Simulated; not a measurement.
**CH3ClN2OSi: molecular dynamics**

The plan is to follow the molecule's vibrations and see whether its bonds hold. The start is relaxed first. Runs: 100 steps of 1 fs under a Langevin thermostat, set from 2000 K to 6000 K by a schedule; 40 steps of 4 fs at constant energy, with velocities drawn for 200 K; 100 steps of 0.5 fs under a Langevin thermostat at 1000 K. SMILES of the start: N=C1N[Si]1(O)Cl.

Program: an electronic-structure code. Level of theory: UKS BLYP-D4/STO-3G. These are calculated values, not measurements.

## (1) Starting point

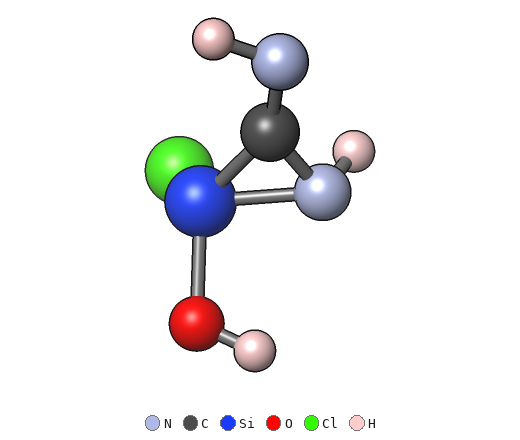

Start, viewed from a free direction; nitrogen light blue, carbon dark grey, silicon blue, oxygen red, chlorine green, hydrogen pink.

Coordinates:

```xyz
9

N     1.0336   -1.8118    0.9541
C     0.4274   -0.8188    0.3314
N     0.0240   -0.4413   -0.9016
Si   -0.2143    0.7836    0.2991
O    -1.8575    1.0731   -0.1024
Cl    0.8395    2.3764   -0.2820
H     1.1024   -1.5802    1.9501
H     0.8955   -0.1911   -1.4723
H    -2.1622    0.5638   -0.7935
```

## (2) Relaxing the start

input.yaml reads:

```yaml
crystal:
  periodic: [false, false, false]
  atoms:
    - { symbol: "N", position_ang: [1.0336, -1.8118, 0.9541] }
    - { symbol: C, position_ang: [0.4274, -0.8188, 0.3314] }
    - { symbol: "N", position_ang: [0.024, -0.4413, -0.9016] }
    - { symbol: Si, position_ang: [-0.2143, 0.7836, 0.2991] }
    - { symbol: O, position_ang: [-1.8575, 1.0731, -0.1024] }
    - { symbol: Cl, position_ang: [0.8395, 2.3764, -0.282] }
    - { symbol: H, position_ang: [1.1024, -1.5802, 1.9501] }
    - { symbol: H, position_ang: [0.8955, -0.1911, -1.4723] }
    - { symbol: H, position_ang: [-2.1622, 0.5638, -0.7935] }
magnetization:
  spin_polarized: true
basis:
  gaussian: { orbitals: STO-3G }
hamiltonian:
  xc: blyp
  dispersion: d4
relax:
  f_tol: 0.02
  max_steps: 40
```

Started as:

```
> dft run input.yaml --threads 1 --pin off --max-ram 2048MiB --backend cpu --events-out ev --progress --plain --runs-dir out
```

Log, cut to the lines that bear on the results:

```text
Warning: RAYON_NUM_THREADS=1 ignored (pool sized by the plan → 1); use --threads N
[...]
Functional definition: BLYP
[...]
578 factors; integrals over basis functions are off by at most 1.2e-5 eV
[...]
mean field -26197.15618083 eV, -962.7277325754 hartree, gradient 2.2e-5 eV, S^2 0.000000; 0 other end points of the search recorded, 0 dependent functions left out
[...]
reference -26197.15643996 eV, -962.7277420980 hartree; 31, 31 occupied and 10, 10 virtual orbitals, 578 factors
relax step   1: F+E_penalty+E_count = -26197.72765732 eV  Δ(F+E_penalty+E_count) = +0.000e0 eV  max|allowed force component| = 7.411e0 eV/Å  Δτ_max = 0.0000 Å  (29 SCF iters, accepted)
[...]
relax step   3: F+E_penalty+E_count = -26199.98315942 eV  Δ(F+E_penalty+E_count) = -3.826e-1 eV  max|allowed force component| = 6.638e-1 eV/Å  Δτ_max = 0.1944 Å  (30 SCF iters, accepted)
[...]
relax step   5: F+E_penalty+E_count = -26200.08906974 eV  Δ(F+E_penalty+E_count) = -4.710e-2 eV  max|allowed force component| = 9.662e-1 eV/Å  Δτ_max = 0.1555 Å  (30 SCF iters, accepted)
[...]
relax step   7: F+E_penalty+E_count = -26200.15368437 eV  Δ(F+E_penalty+E_count) = -1.924e-3 eV  max|allowed force component| = 1.402e0 eV/Å  Δτ_max = 0.1956 Å  (35 SCF iters, accepted)
[...]
relax step   9: F+E_penalty+E_count = -26200.23248965 eV  Δ(F+E_penalty+E_count) = -7.881e-2 eV  max|allowed force component| = 3.068e-1 eV/Å  Δτ_max = 0.0975 Å  (31 SCF iters, accepted)
[...]
relax step  10: F+E_penalty+E_count = -26200.24626528 eV  Δ(F+E_penalty+E_count) = -1.378e-2 eV  max|allowed force component| = 1.690e-1 eV/Å  Δτ_max = 0.0999 Å  (30 SCF iters, accepted)
[...]
relax step  11: F+E_penalty+E_count = -26200.24320652 eV  Δ(F+E_penalty+E_count) = +3.059e-3 eV  max|allowed force component| = 7.987e-1 eV/Å  Δτ_max = 0.1454 Å  (30 SCF iters, rejected (line search))
```

## (3) The output, continued: start relaxed

Output, continued, cut to the lines that bear on the results:

```text
[...]
578 factors; integrals over basis functions are off by at most 2.4e-5 eV
[...]
mean field -26199.72998659 eV, -962.8223181924 hartree, gradient 1.7e-5 eV, S^2 0.000000; 0 other end points of the search recorded, 0 dependent functions left out
[...]
reference -26199.73026132 eV, -962.8223282884 hartree; 31, 31 occupied and 10, 10 virtual orbitals, 578 factors
relax step  12: F+E_penalty+E_count = -26200.25564672 eV  Δ(F+E_penalty+E_count) = -9.381e-3 eV  max|allowed force component| = 1.740e-1 eV/Å  Δτ_max = 0.0726 Å  (30 SCF iters, accepted)
[...]
relax step  18: F+E_penalty+E_count = -26200.26455680 eV  Δ(F+E_penalty+E_count) = -4.187e-5 eV  max|allowed force component| = 4.719e-2 eV/Å  Δτ_max = 0.0041 Å  (25 SCF iters, accepted)
[...]
Total energy: -26200.26492129 eV, -962.8419766801 hartree
Atom 0 at     1.131225    -1.829413     0.958766 Å, force    -0.000898    -0.000908     0.016061 eV/Å
Atom 1 at     0.549753    -0.785800     0.395825 Å, force     0.003263    -0.001554     0.009535 eV/Å
Atom 2 at     0.388144    -0.388031    -0.975472 Å, force    -0.002470     0.016358    -0.000844 eV/Å
Atom 3 at    -0.300062     0.873564     0.033373 Å, force    -0.001148    -0.011206    -0.012935 eV/Å
Atom 4 at    -1.896766     1.384569    -0.353679 Å, force     0.001494    -0.006439     0.002398 eV/Å
Atom 5 at     0.743338     2.730658     0.098639 Å, force     0.000573     0.002814     0.000592 eV/Å
Atom 6 at     1.011667    -1.732752     2.030874 Å, force     0.001239    -0.003473    -0.010299 eV/Å
Atom 7 at     0.893424    -0.790908    -1.815214 Å, force    -0.003422    -0.001200    -0.003871 eV/Å
Atom 8 at    -2.432323     0.491814    -0.390212 Å, force     0.001372     0.005607    -0.000637 eV/Å
Dipole moment:    -0.485681    -0.297772    -0.034618 e Å
```

Wall time 42 s (1 thread of Intel Xeon 6975P-C (Granite Rapids), shared host); peak memory 0.21 GiB.

Relaxation path:

| step | energy from step 1 (eV) | largest force component (eV/Å) |
| --- | --- | --- |
| 1 | 0.0000 | 7.4114 |
| 2 | -1.8729 | 2.5139 |
| 3 | -2.2555 | 0.6638 |
| 4 | -2.3143 | 0.4400 |
| 5 | -2.3614 | 0.9662 |
| 6 | -2.4241 | 0.5313 |
| 7 | -2.4260 | 1.4020 |
| 8x | -2.4069 | 1.2565 |
| 9 | -2.5048 | 0.3068 |
| 10 | -2.5186 | 0.1690 |
| 11x | -2.5156 | 0.7987 |
| 12 | -2.5280 | 0.1740 |
| 13 | -2.5330 | 0.2482 |
| 14 | -2.5351 | 0.1981 |
| 15 | -2.5357 | 0.1592 |
| 16 | -2.5358 | 0.1005 |
| 17 | -2.5369 | 0.0445 |
| 18 | -2.5369 | 0.0472 |
| 19 | -2.5370 | 0.0164 |

Step 1 is the start. 2 steps were tried and not accepted (marked x).

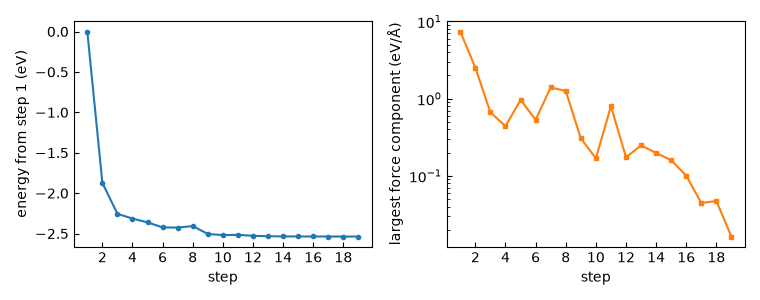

How energy and force went from step to step.

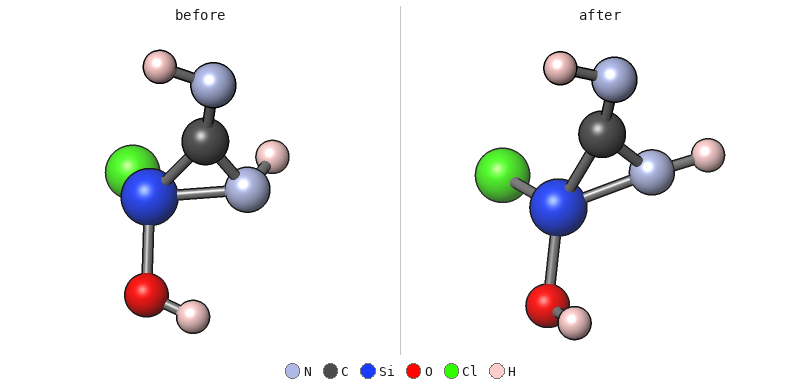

Before and after, at one scale.

After: Bond lengths: N1–C2 1.321 Å, C2–N3 1.437 Å, C2–Si4 1.899 Å, N3–Si4 1.756 Å, Si4–O5 1.721 Å, Si4–Cl6 2.131 Å, N1–H7 1.083 Å, N3–H8 1.060 Å, O5–H9 1.042 Å. Angles: N1–C2–N3 132.5°, N1–C2–Si4 165.6°, N3–C2–Si4 61.7°, C2–N1–H7 107.6°, C2–N3–Si4 72.2°, C2–N3–H8 126.7°, Si4–N3–H8 156.3°, C2–Si4–N3 46.1°, C2–Si4–O5 135.9°, C2–Si4–Cl6 122.4°, N3–Si4–O5 116.6°, N3–Si4–Cl6 116.9°, O5–Si4–Cl6 101.7°, Si4–O5–H9 103.3°.

## (4) Run 1

100 steps of 1 fs under a Langevin thermostat, set from 2000 K to 6000 K by a schedule, from the relaxed start.

input.yaml reads:

```yaml
crystal:
  periodic: [false, false, false]
  atoms:
    - { symbol: "N", position_ang: [1.131225, -1.829413, 0.958766] }
    - { symbol: C, position_ang: [0.549753, -0.7858, 0.395825] }
    - { symbol: "N", position_ang: [0.388144, -0.388031, -0.975472] }
    - { symbol: Si, position_ang: [-0.300062, 0.873564, 0.033373] }
    - { symbol: O, position_ang: [-1.896766, 1.384569, -0.353679] }
    - { symbol: Cl, position_ang: [0.743338, 2.730658, 0.098639] }
    - { symbol: H, position_ang: [1.011667, -1.732752, 2.030874] }
    - { symbol: H, position_ang: [0.893424, -0.790908, -1.815214] }
    - { symbol: H, position_ang: [-2.432323, 0.491814, -0.390212] }
magnetization:
  spin_polarized: true
basis:
  gaussian: { orbitals: STO-3G }
hamiltonian:
  xc: blyp
  dispersion: d4
md:
  timestep: 1.0
  n_steps: 100
  ensemble: nvt_langevin
  temperature: 2000.0
  initial_velocities: maxwell_boltzmann
  seed: 551073
  friction: 0.005
  temperature_schedule:
    - { n_steps: 25, end_temperature: 2000.0 }
    - { n_steps: 75, end_temperature: 6000.0 }
```

Started as:

```
> dft run input.yaml --threads 1 --pin off --max-ram 2048MiB --backend cpu --events-out ev --progress --plain --runs-dir out
```

Log, cut to the lines that bear on the results:

```text
Warning: RAYON_NUM_THREADS=1 ignored (pool sized by the plan → 1); use --threads N
[...]
[... 1 set-up line as earlier in the session ...]
[...]
573 factors; integrals over basis functions are off by at most 1.2e-5 eV
[...]
mean field -26199.73998768 eV, -962.8226857256 hartree, gradient 2.5e-5 eV, S^2 0.000000; 0 other end points of the search recorded, 0 dependent functions left out
[...]
reference -26199.74026274 eV, -962.8226958340 hartree; 31, 31 occupied and 10, 10 virtual orbitals, 573 factors
md step     0: t =     0.00 fs  T =  1777.8 K (target 2000.0 K)  F+E_penalty+E_count = -26200.26463596 eV  E_kin = 2.068160 eV  (29 SCF iters)
[...]
md step    12: t =    12.00 fs  T =  1330.9 K (target 2000.0 K)  F+E_penalty+E_count = -26199.79977884 eV  E_kin = 1.548335 eV  (31 SCF iters, 5 dispersion substeps)
[...]
md step    24: t =    24.00 fs  T =  1132.4 K (target 2000.0 K)  F+E_penalty+E_count = -26199.54112218 eV  E_kin = 1.317354 eV  (33 SCF iters, 5 dispersion substeps)
[...]
md step    36: t =    36.00 fs  T =  1082.0 K (target 2560.0 K)  F+E_penalty+E_count = -26199.42290714 eV  E_kin = 1.258698 eV  (33 SCF iters, 5 dispersion substeps)
[...]
md step    48: t =    48.00 fs  T =  1385.6 K (target 3200.0 K)  F+E_penalty+E_count = -26199.23852863 eV  E_kin = 1.611979 eV  (33 SCF iters, 5 dispersion substeps)
md step    49: t =    49.00 fs  T =  1258.6 K (target 3253.3 K)  F+E_penalty+E_count = -26199.20968216 eV  E_kin = 1.464173 eV  (33 SCF iters, 5 dispersion substeps)
```

## (5) The output, continued: dynamics from the start

The log, continued, cut to the lines that bear on the results:

```text
md step    50: t =    50.00 fs  T =  1248.7 K (target 3306.7 K)  F+E_penalty+E_count = -26199.12428815 eV  E_kin = 1.452676 eV  (33 SCF iters, 5 dispersion substeps)
[...]
md step    62: t =    62.00 fs  T =  1506.2 K (target 3946.7 K)  F+E_penalty+E_count = -26199.32759994 eV  E_kin = 1.752256 eV  (33 SCF iters, 7 dispersion substeps)
[...]
md step    74: t =    74.00 fs  T =  1420.2 K (target 4586.7 K)  F+E_penalty+E_count = -26199.06669945 eV  E_kin = 1.652173 eV  (33 SCF iters, 7 dispersion substeps)
[...]
md step    86: t =    86.00 fs  T =  1161.0 K (target 5226.7 K)  F+E_penalty+E_count = -26198.78297592 eV  E_kin = 1.350622 eV  (33 SCF iters, 7 dispersion substeps)
[...]
md step    98: t =    98.00 fs  T =  1391.8 K (target 5866.7 K)  F+E_penalty+E_count = -26198.59895696 eV  E_kin = 1.619128 eV  (34 SCF iters, 7 dispersion substeps)
[...]
Total energy: -26198.83651404 eV, -962.7894836819 hartree
Atom 0 at    -0.317556    -2.127745     1.457220 Å, force     1.914261     1.349075    -3.013676 eV/Å
Atom 1 at     0.098979    -1.079015     0.666961 Å, force    -0.622146    -0.528148    -0.296976 eV/Å
Atom 2 at     0.456523    -0.843428    -0.712034 Å, force     0.302502     3.828586     4.432796 eV/Å
Atom 3 at    -0.018961     0.845984     0.140628 Å, force     0.419930    -0.298638    -1.703917 eV/Å
Atom 4 at    -1.716010     1.395473    -0.257185 Å, force     1.729867    -1.988628     0.976059 eV/Å
Atom 5 at     1.444871     2.446630    -0.673811 Å, force    -1.414010    -1.433875     0.745563 eV/Å
Atom 6 at    -0.839754    -1.549468     2.140361 Å, force    -1.229957     0.471897     2.375074 eV/Å
Atom 7 at     0.251064    -1.595945    -1.328969 Å, force    -0.835738    -2.714199    -2.821042 eV/Å
Atom 8 at    -2.111608     0.494957     0.210914 Å, force    -0.264710     1.313930    -0.693881 eV/Å
Dipole moment:    -0.567896    -0.223188     0.186392 e Å
```

It took 2.9 min on 1 thread of Intel Xeon 6975P-C (Granite Rapids), shared host; peak memory 0.14 GiB.

## (6) Frames and traces

One step in 4; energies are changes from step 0:

| time (fs) | T (K) | potential energy change (meV/atom) |
| --- | --- | --- |
| 0.0 | 1778 | 0.0 |
| 4.0 | 1519 | 33.8 |
| 8.0 | 1420 | 66.9 |
| 12.0 | 1331 | 51.7 |
| 16.0 | 1288 | 56.5 |
| 20.0 | 980 | 87.9 |
| 24.0 | 1132 | 80.4 |
| 28.0 | 1090 | 72.8 |
| 32.0 | 1081 | 82.5 |
| 36.0 | 1082 | 93.5 |
| 40.0 | 1075 | 93.1 |
| 44.0 | 1254 | 114.0 |
| 48.0 | 1386 | 114.0 |
| 52.0 | 1453 | 114.1 |
| 56.0 | 1137 | 131.2 |
| 60.0 | 1263 | 127.2 |
| 64.0 | 1216 | 141.1 |
| 68.0 | 1351 | 136.1 |
| 72.0 | 1348 | 137.9 |
| 76.0 | 1310 | 111.8 |
| 80.0 | 1375 | 128.7 |
| 84.0 | 1288 | 156.1 |
| 88.0 | 1375 | 125.2 |
| 92.0 | 1962 | 120.4 |
| 96.0 | 1059 | 236.0 |
| 100.0 | 1644 | 158.7 |

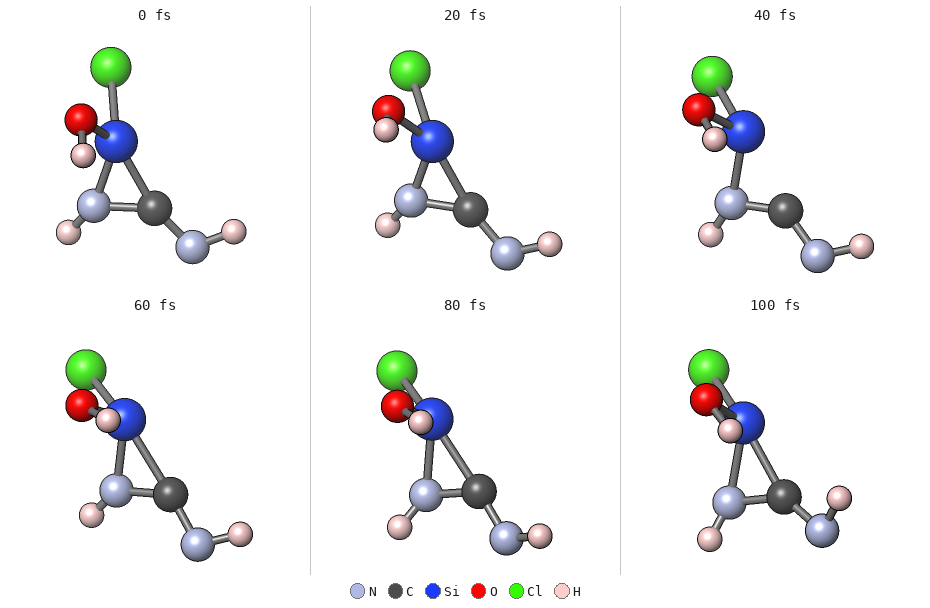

Six frames of the run, seen from a free direction. Sticks join atoms within a bonding distance in each frame.

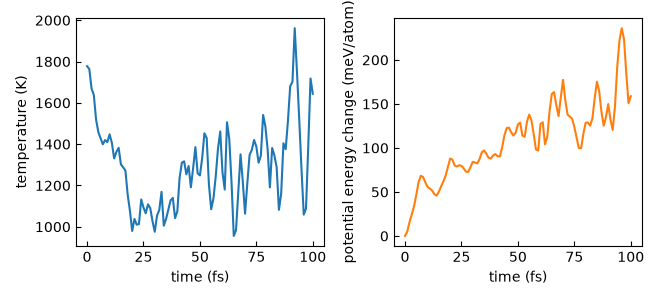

Traces against time; each panel has its own scale.

## (7) Positions and forces

Extended XYZ, with forces in eV/Å:

```xyz
9
time_fs=12.0 T=1331 dE=0.4649
N     0.882   -1.960    1.076    0.375    0.405   -1.615
C     0.537   -0.812    0.513   -0.558   -0.377   -1.999
N     0.426   -0.356   -0.899   -0.496    0.499    2.529
Si   -0.332    0.846    0.149    1.546    1.250   -0.873
O    -1.776    1.572   -0.388   -1.471   -1.200    0.279
Cl    0.772    2.748   -0.056   -0.120   -0.728    0.415
H     0.419   -1.938    2.010   -0.224   -0.126    1.936
H     0.894   -0.645   -1.785    0.564   -0.543   -0.400
H    -2.498    0.802   -0.228    0.385    0.819   -0.273
9
time_fs=25.0 T=1093 dE=0.7169
N     0.620   -2.083    1.148    0.811   -0.006   -0.494
C     0.519   -0.890    0.606   -0.895    1.261   -0.824
N     0.496   -0.292   -0.718    1.636   -2.858   -1.797
Si   -0.313    0.887    0.215   -0.554    1.597    0.834
O    -1.743    1.640   -0.377   -0.633    0.139   -0.402
Cl    0.810    2.712   -0.227    0.041   -0.264    0.505
H     0.705   -2.027    2.220   -0.329    0.121    0.027
H     0.997   -0.646   -1.658   -1.045    0.354    1.773
H    -2.653    1.116   -0.333    0.966   -0.345    0.379
9
time_fs=38.0 T=1140 dE=0.7910
N     0.450   -2.140    1.179    0.318    1.149   -0.137
C     0.410   -0.900    0.679   -0.053   -0.880    0.582
N     0.568   -0.390   -0.579   -1.301    2.170   -0.539
Si   -0.287    1.048    0.267    1.791   -1.398    0.198
O    -1.758    1.669   -0.362   -0.363   -1.109    0.033
Cl    0.896    2.674   -0.378    0.718    0.649    0.142
H     0.745   -2.075    2.210   -0.268   -0.204    0.352
H     0.998   -0.840   -1.427    0.224   -0.751   -0.302
H    -2.301    0.820   -0.076   -1.066    0.374   -0.329
9
time_fs=50.0 T=1249 dE=1.1403
N     0.299   -2.131    1.241   -0.060    1.149   -1.815
C     0.265   -0.885    0.783   -0.072   -0.687    1.701
N     0.565   -0.425   -0.469   -1.940    3.287    1.649
Si   -0.193    1.151    0.292   -1.680   -3.178    0.425
O    -1.800    1.587   -0.327    2.020    0.899   -0.851
Cl    1.007    2.633   -0.505    0.796    1.312   -0.469
H     0.376   -2.394    2.242   -0.118    0.265    1.419
H     0.988   -1.103   -1.062    1.407   -2.093   -2.884
H    -2.509    1.007    0.107   -0.352   -0.955    0.826
9
time_fs=62.0 T=1506 dE=0.9370
N     0.131   -2.149    1.273    0.424    2.080   -0.468
C     0.149   -0.841    0.921    0.609   -0.969   -1.908
N     0.495   -0.367   -0.395   -0.623    1.174    1.073
Si   -0.113    1.099    0.285   -0.377   -0.164   -0.079
O    -1.748    1.476   -0.295    0.002   -0.975    1.616
Cl    1.158    2.637   -0.612   -0.454   -0.167    0.544
H     0.130   -2.124    2.327   -0.471   -0.591    1.424
H     0.839   -0.759   -1.280    0.285   -1.454   -0.936
H    -2.296    0.850    0.413    0.605    1.066   -1.265
9
time_fs=75.0 T=1388 dE=1.1143
N    -0.004   -2.138    1.272   -0.249    0.841    0.825
C     0.060   -0.844    0.924    0.119   -0.677    0.273
N     0.409   -0.428   -0.394    0.262   -5.318   -3.925
Si   -0.106    1.049    0.212    1.364    1.526    1.754
O    -1.677    1.366   -0.240   -0.914    1.744   -1.384
Cl    1.292    2.570   -0.654   -1.125   -0.615    0.550
H    -0.359   -2.346    2.301    0.283    0.647   -0.845
H     0.236   -1.219   -1.246    0.785    2.439    2.045
H    -2.274    0.792    0.340   -0.525   -0.587    0.707
9
time_fs=88.0 T=1375 dE=1.1271
N    -0.168   -2.085    1.339   -1.023   -3.716    2.349
C     0.088   -0.986    0.787   -0.101    3.543   -1.858
N     0.405   -0.748   -0.560   -0.021    2.727   -0.198
Si   -0.084    1.007    0.184    1.455   -2.598   -0.028
O    -1.717    1.386   -0.242   -0.996   -0.307    0.242
Cl    1.398    2.505   -0.654   -1.281   -0.870    0.392
H    -0.794   -2.181    2.208    0.526    0.404   -0.087
H     0.120   -1.489   -1.281    0.024   -0.139    0.040
H    -2.342    0.741    0.370    1.418    0.956   -0.851
9
time_fs=100.0 T=1644 dE=1.4284
N    -0.318   -2.128    1.457    1.914    1.349   -3.014
C     0.099   -1.079    0.667   -0.622   -0.528   -0.297
N     0.457   -0.843   -0.712    0.302    3.829    4.433
Si   -0.019    0.846    0.141    0.420   -0.299   -1.704
O    -1.716    1.395   -0.257    1.730   -1.989    0.976
Cl    1.445    2.447   -0.674   -1.414   -1.434    0.746
H    -0.840   -1.550    2.140   -1.230    0.472    2.375
H     0.251   -1.596   -1.329   -0.836   -2.714   -2.821
H    -2.112    0.495    0.211   -0.265    1.314   -0.694
```

Reading of run 1. Under a schedule from 2000 to 6000 K over 100 fs, the atoms average 1511 K over the last tenth of the run. Such a rate, of order 10^17 K/s, is far beyond any furnace or quench, and the atoms lag the set-point. The bonds all hold.

## (8) Run 2

40 steps of 4 fs at constant energy, with velocities drawn for 200 K, from the relaxed start.

Changes to input.yaml since step 4:

```diff
@@ -20,11 +20,7 @@
 md:
-  timestep: 1.0
-  n_steps: 100
-  ensemble: nvt_langevin
-  temperature: 2000.0
+  timestep: 4.0
+  n_steps: 40
+  ensemble: nve
+  temperature: 200.0
   initial_velocities: maxwell_boltzmann
-  seed: 551073
-  friction: 0.005
-  temperature_schedule:
-    - { n_steps: 25, end_temperature: 2000.0 }
-    - { n_steps: 75, end_temperature: 6000.0 }
+  seed: 129755
```

Started as:

```
> dft run input.yaml --threads 1 --pin off --max-ram 2048MiB --backend cpu --events-out ev --progress --plain --runs-dir out
```

Log, cut to the lines that bear on the results:

```text
Warning: RAYON_NUM_THREADS=1 ignored (pool sized by the plan → 1); use --threads N
[...]
[... 1 set-up line as earlier in the session ...]
[...]
573 factors; integrals over basis functions are off by at most 1.2e-5 eV
[...]
mean field -26199.73998768 eV, -962.8226857256 hartree, gradient 2.5e-5 eV, S^2 0.000000; 0 other end points of the search recorded, 0 dependent functions left out
[...]
reference -26199.74026274 eV, -962.8226958340 hartree; 31, 31 occupied and 10, 10 virtual orbitals, 573 factors
md step     0: t =     0.00 fs  T =   200.0 K  F+E_penalty+E_count = -26200.26463596 eV  E_kin = 0.180964 eV  conserved = -26200.08367197 eV  (29 SCF iters)
[...]
md step    10: t =    40.00 fs  T = 468407.5 K  F+E_penalty+E_count = -26178.04961186 eV  E_kin = 423.824476 eV  conserved = -25754.22513585 eV  (86 SCF iters, 149 dispersion substeps)
[...]
Total energy: -26164.88148597 eV, -961.5416594158 hartree
Atom 0 at     5.688135    -4.535980   -17.306833 Å, force    -0.000026    -0.000020     0.000002 eV/Å
Atom 1 at    -1.918082     0.246607   -10.449817 Å, force     0.000044     0.000037     0.000126 eV/Å
Atom 2 at    -0.911383     3.964574     5.056886 Å, force     0.003177    -0.001742    -0.005596 eV/Å
Atom 3 at     1.663053     1.199008     1.086962 Å, force     0.019314     1.651261    -0.387714 eV/Å
Atom 4 at     3.818994     4.227766     0.644522 Å, force    -1.179232    -0.121492    -0.124306 eV/Å
Atom 5 at     1.326071     4.500827     0.255263 Å, force     1.156730    -1.528042     0.517489 eV/Å
Atom 6 at   -82.692099    72.234703   303.658839 Å, force    -0.000002    -0.000002     0.000000 eV/Å
Atom 7 at    20.182510   -18.608009   -44.509005 Å, force    -0.000002    -0.000003     0.000001 eV/Å
Atom 8 at  -119.786870  -207.282720   -10.807097 Å, force    -0.000003     0.000003    -0.000002 eV/Å
Dipole moment:     0.220740    -1.231487     0.322130 e Å
```

It took 6 min on 1 thread of Intel Xeon 6975P-C (Granite Rapids), shared host; peak memory 0.14 GiB.

(Continued in part 2 of 2.)
